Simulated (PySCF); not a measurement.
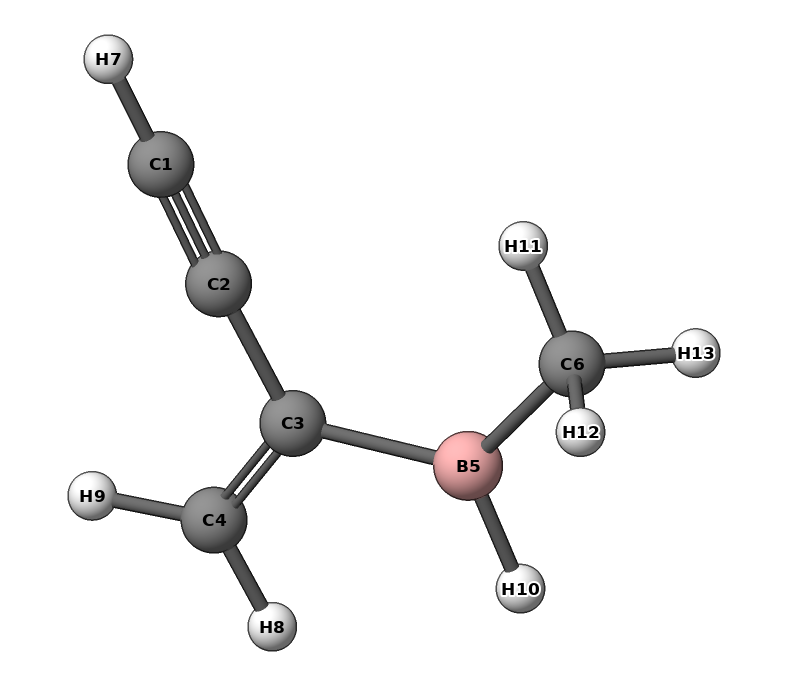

The questions are on ESP-fitted charges. Computed geometry: PBE0-D3(BJ)/def2-SVP optimisation. No frequency run is at hand to confirm it as a minimum. Level of theory: PBE0/cc-pVTZ, gas phase (PySCF 2.14.0).

### Which atom carries the highest charge (most positive or least negative)?

B5 (0.48 e).

### And the lowest?

C6 (−0.67 e).

Give the ESP-fitted charges atom by atom.

```csv
atom,value (e)
C1,−0.54
C2,0.15
C3,−0.07
C4,−0.38
B5,0.48
C6,−0.67
H7,0.33
H8,0.17
H9,0.20
H10,−0.17
H11,0.16
H12,0.16
H13,0.16
```

Time and hardware: the PBE0/cc-pVTZ NMR shielding run behind this (13 atoms in its input) took 29 s on one thread of Arm Neoverse V1, with a peak memory of 1 GiB. The host was shared with other jobs, which can slow a run.
